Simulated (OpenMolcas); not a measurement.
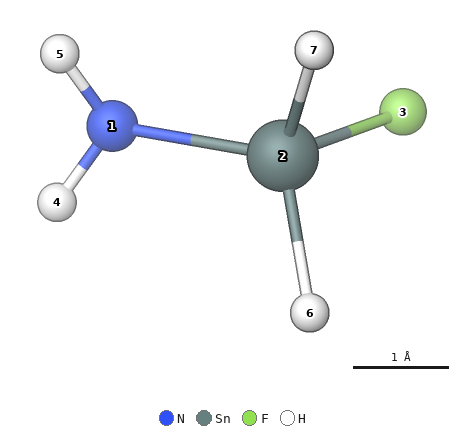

**Figure 1.** The structure as given in the input (ball-and-stick view, seen at a tilt; atoms are numbered from 1 in the order of the input). Sticks mark near contacts. Bond lengths as drawn: F–Sn 1.93 Å, H–N 1.01 Å, H–Sn 1.70 Å and N–Sn 1.99 Å.

Run report: SnNH4F, excited-state calculation (part 1 of 2)

System: SnNH4F, SMILES [NH2][SnH2][F].
Method: CASSCF/ANO-RCC-VDZP, DKH2 (OpenMolcas 26.06).

The geometry comes from this level: PBE0-D4/def2-TZVP.

**The input**
```
&GATEWAY
 Coord = struct.xyz
 Basis = ANO-RCC-VDZP
 Group = NoSym
 RICD

&SEWARD

&RASSCF
 FileOrb = $CurrDir/step2.RasOrb
 Spin = 1
 Nactel = 2 0 0
 Inactive = 34
 Ras2 = 2
 CIRoot = 3 3 1
 OrbListing = Nothing
 OrbAppear = Compact

&RASSI
 NrOfJobIphs = 1 all
```

**File struct.xyz**
```
7

N     -0.824600     0.088300    -0.943000
Sn     0.497700    -0.065100     0.542900
F      0.233900    -1.827500     1.272400
H     -1.584200     0.741400    -0.829600
H     -0.469500     0.125500    -1.885700
H      0.113100     0.971100     1.833800
H      2.094900    -0.101800    -0.036600
```

Hardware: 1 thread of Intel Xeon (Granite Rapids), 64 GiB of memory available, shared host.

Launched with:
```bash
export MOLCAS_MEM=1860
pymolcas step4.input > step4.log
```

**The program's output**
```
--- Start Module: gateway ---

                                              &GATEWAY

                       available to each process: 1.9 GB of memory, 1 thread

++    Symmetry information:
      ---------------------

                    Character Table for C1

                             E
                    a        1  x, y, xy, Rz, z, xz, Ry, yz, Rx, I
--

++    Basis set information:
      ----------------------

      Basis set label: N.ANO-RCC...3S2P1D.

      Electronic valence basis set:
      ------------------
      Associated Effective Charge   7.000000 au
      Associated Actual Charge      7.000000 au
      Nuclear Model: Point charge

      Shell  nPrim  nBasis  Cartesian Spherical Contaminant
         s      14       3        X
         p       9       2        X
         d       4       1                 X

      Basis set label: SN.ANO-RCC...6S5P3D1F.

      Electronic valence basis set:
      ------------------
      Associated Effective Charge  50.000000 au
      Associated Actual Charge     50.000000 au
      Nuclear Model: Point charge

      Shell  nPrim  nBasis  Cartesian Spherical Contaminant
         s      22       6        X
         p      19       5        X
         d      13       3                 X
         f       5       1                 X

      Basis set label: F.ANO-RCC...3S2P1D.

      Electronic valence basis set:
      ------------------
      Associated Effective Charge   9.000000 au
      Associated Actual Charge      9.000000 au
      Nuclear Model: Point charge

      Shell  nPrim  nBasis  Cartesian Spherical Contaminant
         s      14       3        X
         p       9       2        X
         d       4       1                 X

      Basis set label: H.ANO-RCC...2S1P.

      Electronic valence basis set:
      ------------------
      Associated Effective Charge   1.000000 au
      Associated Actual Charge      1.000000 au
      Nuclear Model: Point charge

      Shell  nPrim  nBasis  Cartesian Spherical Contaminant
         s       8       2        X
         p       4       1        X
--

++    Molecular structure info:
      -------------------------

                    ************************************************
                    **** Cartesian Coordinates / bohr, angstrom ****
                    ************************************************

     Center  Label                x              y              z                     x              y              z
        1      N1              -1.558268       0.166863      -1.782012             -0.824600       0.088300      -0.943000
        2      SN2              0.940517      -0.123021       1.025932              0.497700      -0.065100       0.542900
        3      F3               0.442007      -3.453474       2.404488              0.233900      -1.827500       1.272400
        4      H4              -2.993704       1.401043      -1.567717             -1.584200       0.741400      -0.829600
        5      H5              -0.887226       0.237161      -3.563457             -0.469500       0.125500      -1.885700
        6      H6               0.213728       1.835113       3.465380              0.113100       0.971100       1.833800
        7      H7               3.958787      -0.192374      -0.069164              2.094900      -0.101800      -0.036600

                    ***************************************
                    *    InterNuclear Distances / bohr    *
                    ***************************************

               1 N1            2 SN2           3 F3            4 H4            5 H5            6 H6
    1 N1       0.000000
    2 SN2      3.769948        0.000000
    3 F3       5.885127        3.638797        0.000000
    4 H4       1.905151        4.952563        7.151843        0.000000
    5 H5       1.904937        4.953066        7.141709        3.126475        0.000000
    6 H6       5.784302        3.211451        5.398774        5.983987        7.291783        0.000000
    7 H7       5.787987        3.211542        5.396431        7.288469        5.989861        5.534363

               7 H7
    7 H7       0.000000

                    *******************************************
                    *    InterNuclear Distances / angstrom    *
                    *******************************************

               1 N1            2 SN2           3 F3            4 H4            5 H5            6 H6
    1 N1       0.000000
    2 SN2      1.994971        0.000000
    3 F3       3.114275        1.925569        0.000000
    4 H4       1.008162        2.620783        3.784592        0.000000
    5 H5       1.008049        2.621050        3.779230        1.654459        0.000000
    6 H6       3.060921        1.699426        2.856908        3.166589        3.858645        0.000000
    7 H7       3.062871        1.699475        2.855668        3.856892        3.169698        2.928659

               7 H7
    7 H7       0.000000

                    **************************************
                    *    Valence Bond Angles / degree    *
                    **************************************
                          Atom centers                 Phi
                      4 H4       1 N1       5 H5       110.29
--

            Nuclear Potential Energy            295.27119687 au

--- Stop Module: gateway /rc=_RC_ALL_IS_WELL_ ---
--- Module gateway spent 6 seconds ---

--- Start Module: seward ---

                                              &SEWARD

                       available to each process: 1.9 GB of memory, 1 thread

               SEWARD will generate:
                  Multipole Moment integrals up to order  2
                  Kinetic Energy integrals
                  Nuclear Attraction integrals (point charge)
                  One-Electron Hamiltonian integrals
                  Velocity integrals
                  Relativistic Douglas-Kroll-Hess integrals:
                    - Parametrization         : EXP
                    - DKH order of Hamiltonian: 2
                    - DKH order of Properties : 0
                         - multipole moment operators
                         - electric potential operators
                         - contact operators
                  Orbital angular momentum around (  0.6349  -0.4761   0.9048 )
                  Velocity quadrupole around (  0.6349  -0.4761   0.9048 )
                  Atomic mean-field integrals
                  RI decomposed two-electron repulsion integrals stored Cholesky style
                   - acCD auxiliary basis
                   - CD Threshold:   1.00E-04

                   Integrals are discarded if absolute value <: 1.00E-14
                   Integral cutoff threshold is set to       <: 1.00E-16

            Nuclear Potential Energy            295.27119687 au

      Basis set specifications :
      Symmetry species         a
      Basis functions           91

--- Stop Module: seward /rc=_RC_ALL_IS_WELL_ ---
--- Module seward spent 3 seconds ---

--- Start Module: rasscf ---

                                              &RASSCF

                       available to each process: 1.9 GB of memory, 1 thread

      Header of the ONEINT file:
      --------------------------

      OrdInt status: non-squared

      Cartesian coordinates in angstrom:
      -----------------------------------------------------
      No.  Label        X            Y            Z
      -----------------------------------------------------
       1   N1        -0.82460000   0.08830000  -0.94300000
       2   SN2        0.49770000  -0.06510000   0.54290000
       3   F3         0.23390000  -1.82750000   1.27240000
       4   H4        -1.58420000   0.74140000  -0.82960000
       5   H5        -0.46950000   0.12550000  -1.88570000
       6   H6         0.11310000   0.97110000   1.83380000
       7   H7         2.09490000  -0.10180000  -0.03660000
      -----------------------------------------------------
      Nuclear repulsion energy =  295.27119687

++    Wave function specifications:
      -----------------------------

      Number of closed shell electrons          68
      Number of electrons in active shells       2
      Max number of holes in RAS1 space          0
      Max nr of electrons in RAS3 space          0
      Number of inactive orbitals               34
      Number of active orbitals                  2
      Number of secondary orbitals              55
      Spin quantum number                      0.0
      State symmetry                             1
--

++    Orbital specifications:
      -----------------------

      Symmetry species                           1
                                                 a
      Frozen orbitals                            0
      Inactive orbitals                         34
      Active orbitals                            2
      RAS1 orbitals                              0
      RAS2 orbitals                              2
      RAS3 orbitals                              0
      Secondary orbitals                        55
      Deleted orbitals                           0
      Number of basis functions                 91
--

++    CI expansion specifications:
      ----------------------------

      Number of CSFs                             3
      Number of spin combinations                3
      Number of determinants                     4
      Number of root(s) required                 3
      Root chosen for geometry opt.              3
      CI roots used                              1     2     3
      weights                                0.333 0.333 0.333
      highest root included in the CI            3
      max. size of the explicit Hamiltonian      3
--

++    Optimization specifications:
      ----------------------------

      RASSCF algorithm: LK RI/DF
      Maximum number of macro iterations       200
      Maximum number of SX iterations          100
      Threshold for RASSCF energy            1.000E-08
      Threshold for max MO rotation          1.000E-01
      Threshold for max BLB element          1.000E-04
      Level shift parameter                  5.000E-01
      Make Quasi-Newton update
--

      The MO-coefficients are taken from the file:
      step2.RasOrb
      Title: RASSCF average (pseudo-natural) orbitals

      Total molecular charge    0.00

      ************************************************************************************************************************
      *                                            Wave function control section                                             *
      ************************************************************************************************************************

                                         RASSCF iterations: Energy and convergence statistics
                                         ----------------------------------------------------

          iter iter root      energy       change     param      element    value   shift minimum  type update hh:mm:ss
 Nr of preliminary CI iterations:   1
      Total energies have been shifted. Add                -6000.00 au
        1   1    3    0  -328.57275727    0.00E+00  -9.40E-06   29  36 1 -8.07E-06   0.23   0.00    SX    NO    0:00:00
        2   1    3    0  -328.57275727   -8.57E-10  -6.51E-06   29  36 1 -5.58E-06   0.23   0.00    SX    NO    0:00:00
        3   1    3    0  -328.57275727   -3.35E-10  -4.64E-06   29  36 1 -3.98E-06   0.23   0.00    SX    NO    0:00:00
        4   1    3    0  -328.57275727   -1.57E-10  -3.54E-06   29  36 1 -2.87E-06   0.23   0.00    SX    NO    0:00:00
      Convergence after  4 iterations
        5   1    3    0  -328.57275727   -1.04E-10  -3.54E-06   29  36 1 -2.13E-06   0.23   0.00    SX    NO    0:00:00

      ************************************************************************************************************************
                                                      Wave function printout:
                       occupation of active orbitals, and spin coupling of open shells (u,d: Spin up or down)
      ************************************************************************************************************************

      Note: transformation to natural orbitals
      has been made, which may change the order of the CSFs.

      printout of CI-coefficients larger than  0.05 for root  1
      energy=   -6328.828563
      conf/sym  11     Coeff  Weight
             2  ud   0.34040 0.11587
             3  02   0.93976 0.88314

      printout of CI-coefficients larger than  0.05 for root  2
      energy=   -6328.627082
      conf/sym  11     Coeff  Weight
             1  20   0.26420 0.06980
             2  ud   0.90395 0.81713
             3  02  -0.33625 0.11307

      printout of CI-coefficients larger than  0.05 for root  3
      energy=   -6328.262627
      conf/sym  11     Coeff  Weight
             1  20   0.96396 0.92921
             2  ud  -0.25884 0.06700
             3  02   0.06155 0.00379

      Natural orbitals and occupation numbers for root  1
      sym 1:   0.001618   1.998382

      Natural orbitals and occupation numbers for root  2
      sym 1:   0.898233   1.101767

      Natural orbitals and occupation numbers for root  3
      sym 1:   1.998665   0.001335

      ************************************************************************************************************************
      *                                                    Final results                                                     *
      ************************************************************************************************************************

++    Final optimization conditions:
      ------------------------------

      Average CI energy                           -6328.57275727
      RASSCF energy for state  3                  -6328.26262652
      Super-CI energy                                -0.00000000
      RASSCF energy change                           -0.00000000
      Max change in MO coefficients              -5.373E-06
      Max non-diagonal density matrix element    -3.539E-06
      Maximum BLB matrix element                 -2.131E-06
      (orbital pair  29,  36 in symmetry   1)
      Norm of electronic gradient            3.348E-01
--

      Final state energy(ies):
      ------------------------

::    RASSCF root number  1 Total energy:  -6328.82856297
::    RASSCF root number  2 Total energy:  -6328.62708233
::    RASSCF root number  3 Total energy:  -6328.26262652
      Von Neumann Entropy (Root   1) =  0.00947

      Mulliken population analysis for root number:  1
      -----------------------------------------------

++    Molecular charges:
      ------------------

      Mulliken charges per centre
      ---------------------------

                N1      SN2     F3      H4      H5      H6      H7
      Total    7.6985 48.4318  9.6948  0.9139  0.9141  1.1732  1.1737

      N-E     -0.6985  1.5682 -0.6948  0.0861  0.0859 -0.1732 -0.1737

      Total electronic charge=   70.000000

      Total            charge=   -0.000000
--

      Expectation values of various properties for root number:  1
      -----------------------------------------------------------

++    Molecular properties:
      ---------------------

      Charge (e):
                      =   -0.0000
      Dipole Moment (debye):
      Origin of the operator (angstrom)=    0.3360   -0.2519    0.4788
                   X=  1.1903E+00               Y=  4.3136E+00               Z= -1.2196E+00           Total=  4.6381E+00
      Quadrupole Moment (debye*angstrom):
      Origin of the operator (angstrom)=    0.3360   -0.2519    0.4788
                  XX= -3.7490E+01              XY= -3.0158E+00              XZ= -2.4815E-01              YY= -4.3230E+01
                  YZ=  1.2199E+00              ZZ= -3.6520E+01
      In traceless form (debye*angstrom)
                  XX=  2.3848E+00              XY= -4.5237E+00              XZ= -3.7222E-01              YY= -6.2246E+00
                  YZ=  1.8298E+00              ZZ=  3.8397E+00
--

      LoProp population analysis for root number:  1
      -----------------------------------------------

++    LoProp analysis:
      ----------------

++    Static properties:
      ------------------

      LoProp Charges per center
```

The OpenMolcas run behind this (7 atoms in its input) took 13 s of wall time on one thread of Intel Xeon 6975P-C (Granite Rapids). The machine was shared with other jobs.
